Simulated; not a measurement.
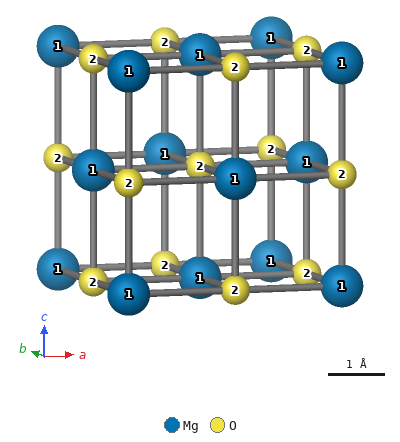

The structure (ball-and-stick view of the cell 4 times as large as that of the calculation, set on its symmetry axes, seen slightly off an axis; atoms are numbered from 1 in the order of the input). Near neighbours in the crystal (not all of them lie inside the picture): Mg has 6 O at 2.02 Å; O has 6 Mg at 2.02 Å.

## Single-point calculation, with input and output: MgO

The run: single-point calculation of MgO (2 atoms in the cell). Method and program: DFT, PBE, PAW with the program's default frozen-core files, scalar-relativistic, no spin polarisation.

Its volume is 0.86 times that of the source entry. It belongs to a series of runs on one base structure; here: volume scaled by 0.86, to set the pressure. Figures and captions count atoms from 1; the log counts them from 0 in places.

**Input file**
```yaml
crystal:
  lattice:
    - [0.0, 2.0226560329, 2.0226560329]
    - [2.0226560329, 0.0, 2.0226560329]
    - [2.0226560329, 2.0226560329, 0.0]
  atoms:
    - { symbol: Mg, position: [0.0, 0.0, 0.0] }
    - { symbol: O, position: [0.5, 0.5, 0.5] }
kpoints:
  mp_grid: { grid: [16, 16, 16] }
scf:
  occupations: { method: fermi_dirac, width: 0.05 }
hamiltonian:
  xc: pbe
  pseudopotentials: { kind: paw }
output:
  forces: true
  stress: true
  eigenvalues: true
```

Run as:
```bash
dft run input.yaml --threads 1 --pin off --max-ram 3584MiB --backend cpu --events-out ev --progress --plain --runs-dir out
```

**Output**
```
Engine: dft, x86_64-unknown-linux-gnu
Pseudopotentials: kind: paw
Pseudopotential: Mg, paw, valence charge 10, recommended cutoff 420 eV (normal), Mg.paw
Pseudopotential: O, paw, valence charge 6, recommended cutoff 420 eV (normal), O.paw
Functional definition: PBE
  parameter kappa = 0.804
  parameter beta = 0.06672455060314922
  exchange = pbe_x(kappa = kappa, mu = beta*pi^2/3)
  correlation = pbe_c(beta = beta)
Crystal: 2 atoms, lattice volume = 16.550 Å³
Basis set: ecut = 420 eV, 331 PW (Γ), exchange–correlation on 40×40×40 points (8 copies of the dense FFT grid, shifted against one another)
Bands: 12, of which v1, the nominal top of the filled ones, is band 8 counted from 1 (7 counted from 0)
Symmetry: 48 space group operations
Space group: Fm-3m (ITA 225), of the structure as read, at distance tolerance 2.5e-5 Å
k-points: 145 of 4096
Non-local potential: Mg, projectors of the file, l = 0: 3, l = 1: 2, l = 2: 1
Non-local potential: O, projectors of the file, l = 0: 2, l = 1: 2, l = 2: 1
PAW form: soft (Blöchl's): semilocal exchange-correlation on the pseudo side does not see the compensation charge
PAW one-centre angular grid: Mg, 110 points (default); XC on 64 Gauss nodes
PAW one-centre angular grid: O, 110 points (default); XC on 64 Gauss nodes
Initial density: superposition of atomic densities (neutral atoms: chi_scale 0, normalization atom), corrected by the library's trained network
Initial wavefunctions: pseudopotential atomic-orbital guess
Functional: x = pbe(κ = 0.804, μ = 0.2195149727645171), c = pbe(β = 0.06672455060314922)
SCF iter   1: F=—  HF=-2493.912320 eV  |F-HF|=—  |Δ(HF+E_count)|=         —  Δρ=1.68e-3  dr2=3.63e-4  ethr=1.77e-3  ⟨swp⟩=5.3  Hψ=10049  notcnv=0
preconditioner: auto → none  [insulator: Δε(μ)=5.997 eV  Ē_g=19.976 eV  σ=0.050 eV  W_gap=1.00  n_scr=8 (ndim 8)  ℏωp=25.8 eV  f_vac=0.000  D(μ)=0.00/eV (n_scr^D=0)  ε∞_Penn≈2.7]
SCF iter   2: F=—  HF=-2493.912453 eV  |F-HF|=—  |Δ(HF+E_count)|=   1.32e-4  Δρ=7.32e-4  dr2=3.32e-5  ethr=2.27e-6  ⟨swp⟩=2.5  Hψ=4021  notcnv=0
SCF iter   3: F=—  HF=-2493.912480 eV  |F-HF|=—  |Δ(HF+E_count)|=   2.74e-5  Δρ=2.79e-4  dr2=3.77e-6  ethr=2.07e-7  ⟨swp⟩=2.0  Hψ=2251  notcnv=0
SCF iter   4: F=—  HF=-2493.912498 eV  |F-HF|=—  |Δ(HF+E_count)|=   1.82e-5  Δρ=8.54e-5  dr2=5.31e-7  ethr=2.36e-8  ⟨swp⟩=2.0  Hψ=2900  notcnv=0
SCF iter   5: F=—  HF=-2493.912498 eV  |F-HF|=—  |Δ(HF+E_count)|=   2.59e-7  Δρ=4.19e-5  dr2=1.28e-7  ethr=3.32e-9  ⟨swp⟩=2.0  Hψ=2899  notcnv=0
SCF iter   6: F=-2493.912498 eV  HF=-2493.912498 eV  |F-HF|=5.96e-10  |Δ(HF+E_count)|=   1.01e-7  Δρ=3.05e-6  dr2=5.29e-10  ethr=6.25e-10  ⟨swp⟩=4.9  Hψ=7702  notcnv=0
SCF 1 converged in 6 iterations: F = -2493.912498 eV  dr2 = 5.29e-10
  greatest PAW one-centre occupation: 1.000 electrons in one spin orbital (limit 2), on the Mg atom at site 0 (counted from 0), in its partial waves of l = 0
```

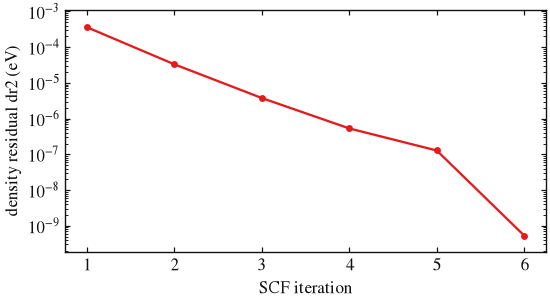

Convergence of the self-consistent field: density residual dr2 against the SCF iteration. The residual falls at every step.

```
SCF converged after 6 iterations
Free energy (F): -2493.912498 eV
Harris-Foulkes:  -2493.912498 eV  (|F-HF|=5.96e-10)
Internal energy: -2493.912498 eV  (E = F + TS)
E sigma→0 (E₀):  -2493.912498 eV
Fermi energy:    12.824501 eV
--- Per-component energies (eV) ---
  E_band       = -265.936704
  E_kinetic    = 259.653999
  E_local      = -1525.135618  (includes V_loc(G=0)·N_el)
  E_nonlocal   = 143.116544
  E_hartree    = 527.223177
  E_xc         = -106.462471
  E_vxc        = -136.533592  (∫ρ·V_xc dr)
  E_paw        = -449.795578  (= ΣΔE_a)
  E_vpaw       = -61.487764  (= ΣTr[D̂ρ^β])
  E_aug_tail   = 0.002527  (compensation charges beyond the density's cutoff)
  E_ewald      = -1342.515079
  E_smearing   = -0.000000  (= −TS)
  E_closure    = -0.000000  (closes the sum)
  Σ components = -2493.912498   (vs F -2493.912498, Δ=0.00e0)
--- Forces (eV/Å), atoms counted from 1 ---
  atom   1  Mg    -0.00000000     0.00000000     0.00000000
  atom   2  O      0.00000000    -0.00000000     0.00000000
  max |Σ_I F_I| component: 1.32e-29 eV/Å
--- Stress (GPa, compression-positive) ---
       30.651307       0.000000      -0.000000
        0.000000      30.651307      -0.000000
        0.000000      -0.000000      30.651307
  P = ⅓ Tr σ = 30.6513 GPa (306.513 kbar)
--- Band table (eV; the first three rows and the last of 145) ---
  k-point 0: bands = ["-62.1621", "-28.8634", "-28.8634", "-28.8634", "-8.1741", "9.7408", "9.7408", "9.7408", "15.7517", "26.2527", "26.2527", "26.2527"]
  k-point 1: bands = ["-62.1615", "-28.8689", "-28.8639", "-28.8639", "-8.1207", "9.4582", "9.7076", "9.7076", "16.0114", "25.6174", "26.3677", "26.3677"]
  k-point 2: bands = ["-62.1598", "-28.8846", "-28.8653", "-28.8653", "-7.9653", "8.7427", "9.6144", "9.6144", "16.6471", "24.5212", "26.6823", "26.6823"]
  k-point 144: bands = ["-62.1411", "-28.9451", "-28.9451", "-28.9131", "-6.1715", "6.4163", "6.4163", "7.7420", "22.2378", "22.2378", "23.4565", "26.9689"]
```

**Summary**

- outcome: converged
- space group (tolerance 0.01 Å): Fm-3m (225)
- electrons treated: 16
- free energy: −2493.9125 eV
- Fermi energy: 12.825 eV
- gap on the k-point mesh: 6.01 eV
- pressure: 30.65 GPa
- largest force (length of the vector): under 0.001 eV/Å
- hardware: 1 thread of Intel Xeon (Sapphire Rapids), 64 GiB of memory available, shared host
- wall time: 1.3 s
- peak memory: 0.33 GiB

**Remarks**

The cell is under a pressure of 31 GPa at this level, so it is not at its equilibrium volume.
